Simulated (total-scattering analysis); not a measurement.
# Neighbours and bond angles in liquid P

The sample is liquid P at 900 K, 64 atoms in a periodic box. The method: ab initio molecular dynamics, DFT, PBE, plane waves, PAW, Langevin thermostat, no spin, fixed volume, run in the unnamed code. The density is 1.78 g/cm³. All curves are averages over 1.0 ps. That is long enough for bond lengths and angles, too short for slow changes of the network. How it was made: a classical melt of Si with the elements renamed and the cell rescaled, rescaled to the set density and run at 1170 K first.

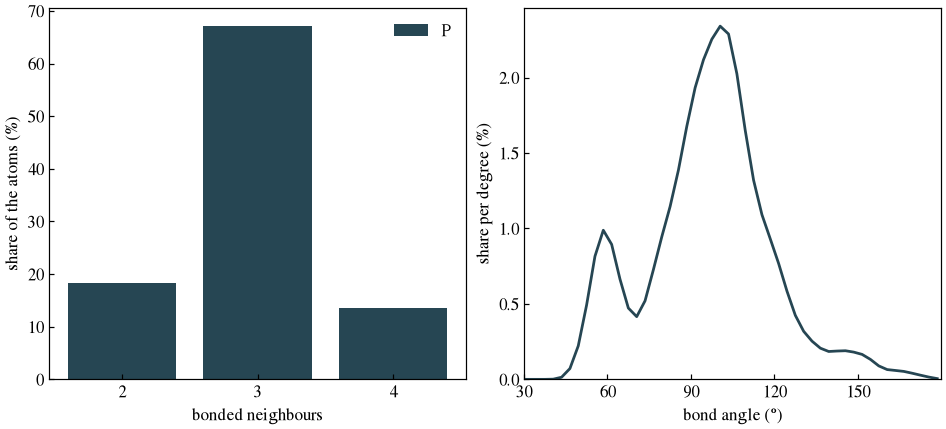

Two atoms count as bonded up to 2.72 Å for P–P, the first minimum of their pair function. 67 % of the P atoms have three neighbours (2.97 on average). The angles between two bonds at an atom cluster around 59° and 102°. An angle near 60° belongs to three atoms that are all neighbours of one another, as in dense packings.

Unless a measurement is named, the values are calculated.

The run (unnamed code, dynamics of 633 steps, PBE, P, 64 atoms, k-mesh 1×1×1, cutoff 420 eV) took 90 min on 4 threads of Arm Neoverse V1, shared host.
